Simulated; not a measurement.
```xyz
6

C    -0.2968   -0.9029   -0.7945
C    -1.2238   -1.3070   -0.1386
F     1.9000    0.6146   -0.9285
Na    0.9758    0.6466    0.8275
H     0.6077   -0.4275   -1.2287
H    -2.0680   -1.7086    0.3732
```

Geometry: PBE0-D4/def2-TZVP.

Theory: isolated molecule in a Gaussian basis; Kohn-Sham density functional theory, functional PBE0.

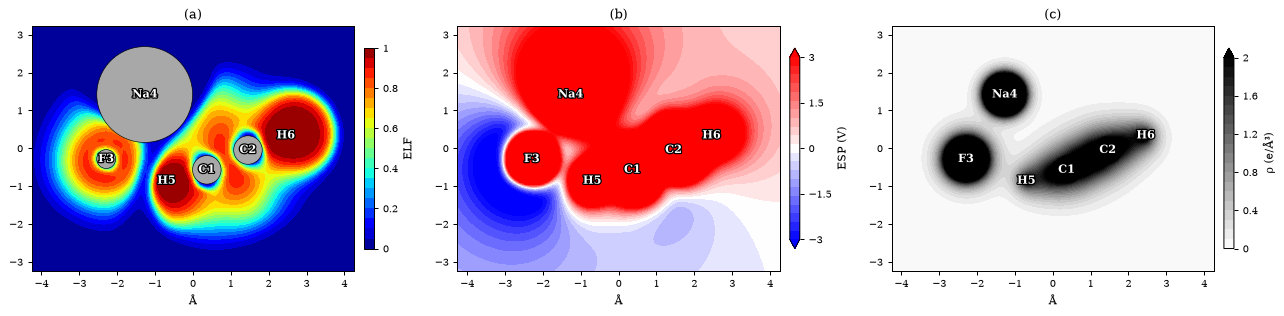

C2H2FNa. (a) electron localisation function; (b) molecular electrostatic potential; (c) electron density on the molecular plane. Grey discs cover the atomic cores in the ELF map.

Interpret the plot.

Answer. The section cuts through C, F, Na and H sites.
C–C (1.21 Å): the density is about 2.9 e/Å³ at the midpoint; the ELF peaks at about 0.85 between the atoms: a multiple bond.
Na–F (1.98 Å): ρ is about 0.35 e/Å³ halfway; the ELF peaks at about 0.85 in the valence shell of F, 0.5 Å from its nucleus, and is about 0.10 at the midpoint: an ionic contact with no shared pair.
C–Na (2.58 Å): the density is about 0.11 e/Å³ at the midpoint; the ELF peaks at about 0.70 in the valence shell of C, 0.8 Å from its nucleus, and is about 0.10 at the midpoint.
C–H (1.07 Å): ρ is about 2.1 e/Å³ halfway; the ELF climbs to about 1 towards the hydrogen, as it does in any bond to H; a covalent bond by its length.
Na–H (2.35 Å): ρ is about 0.09 e/Å³ halfway; the ELF climbs to about 1 towards the hydrogen.
Outside the dense part of the molecule the potential is most negative (−3.9 V) near F3.

Run time: the run behind this (6 atoms in its input) took 3.9 s of wall time on 2 threads of Arm Neoverse V1. Command: `dft run input.yaml --threads 2 --pin off --max-ram 4350MiB --events-out events.jsonl --progress --plain --runs-dir runs`. The host was shared, so the time is rough. The program was a development build.
